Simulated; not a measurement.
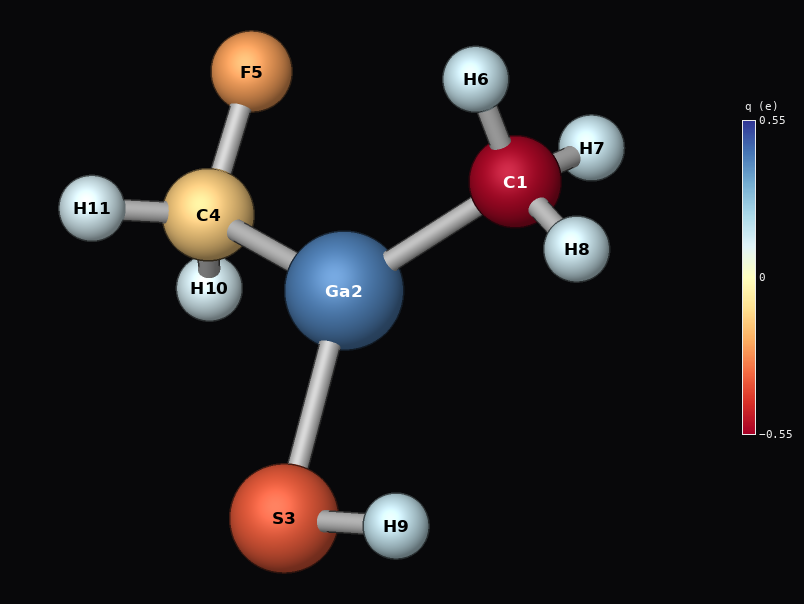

Atoms are coloured by their Mulliken charges. The geometry was computed by an optimisation with PBE0-D4/def2-TZVP. No frequency run is at hand to confirm it as a minimum. Method: RKS PBE0-D4/def2-TZVP.

List the Mulliken charges.

```
atom  value (e)
  C1      −0.53
 Ga2       0.41
  S3      −0.36
  C4      −0.14
  F5      −0.24
  H6       0.15
  H7       0.15
  H8       0.14
  H9       0.16
 H10       0.13
 H11       0.13
```

Mulliken values depend strongly on the basis set and can even reverse the polarity of a bond.

The PBE0-D4/def2-TZVP relaxation behind this (11 atoms in its input) needed 32 s on 4 threads of Arm Neoverse V2. The host was shared, and the program was a development build.
